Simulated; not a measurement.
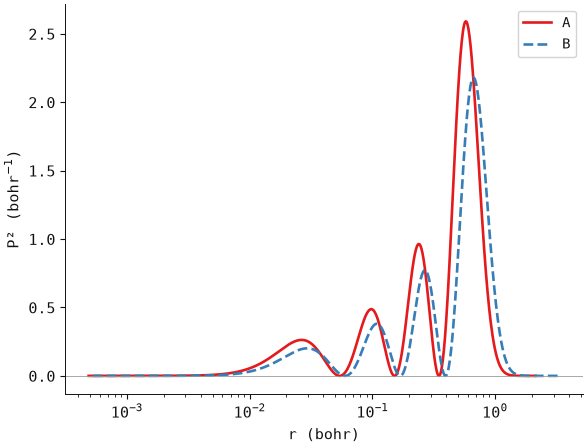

Two nuclei with the same 74 electrons, [Xe] 4f14 5d6 (5d3/2: 4, 5d5/2: 2), were computed: Am²¹⁺; Lr²⁹⁺. Computed with the in-house radial solver: Dirac Kohn-Sham, PBE, spin-unpolarised, spherical densities, point nucleus.

The plot shows P² of the 5p3/2 orbital in both runs (large components where relativistic).

Which curve belongs to which run?

Answer. A is Lr²⁹⁺ (⟨r⟩ = 0.588 bohr, eigenvalue −1027 eV); B is Am²¹⁺ (⟨r⟩ = 0.690 bohr, eigenvalue −646.1 eV). The larger nuclear charge pulls the orbital in.

Timing: two timed runs behind this took 0.24 s of wall time each, on one thread (processor not recorded).
